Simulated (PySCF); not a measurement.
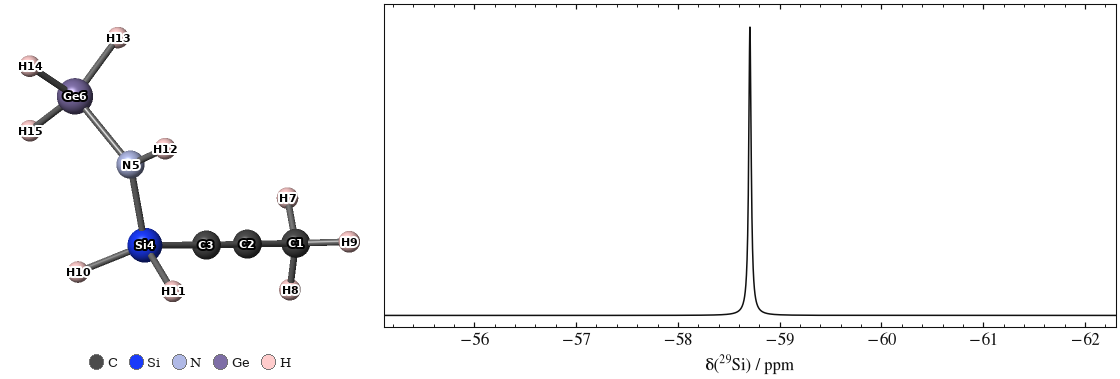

Spectrum and numbered structure of C₃H₉GeNSi, SMILES CC#C[SiH2][NH][GeH3], singlet. GIAO shifts, B97-2/pcSseg-1, PySCF 2.14.0, at a PBE0-D3(BJ)/def2-SVP geometry (no frequency check), against TMS for ²⁹Si computed at the same level. Gas phase, fully decoupled, line heights follow the number of nuclei, widths are arbitrary (no quadrupolar broadening); values of one conformer, averaged over nuclei that symmetry, rotation about single bonds or inversion at nitrogen exchange, these motions taken as fast; other conformers aren't averaged in.

Where does the ²⁹Si line lie?

At −58.7 ppm (Si4).

Note: relativity, spin-orbit coupling included, is left out, which matters for Ge nuclei and their neighbours.

Time and hardware: the B97-2/pcSseg-1 NMR shielding run behind this (15 atoms in its input) took 35 s (wall time) on one thread (processor not recorded).
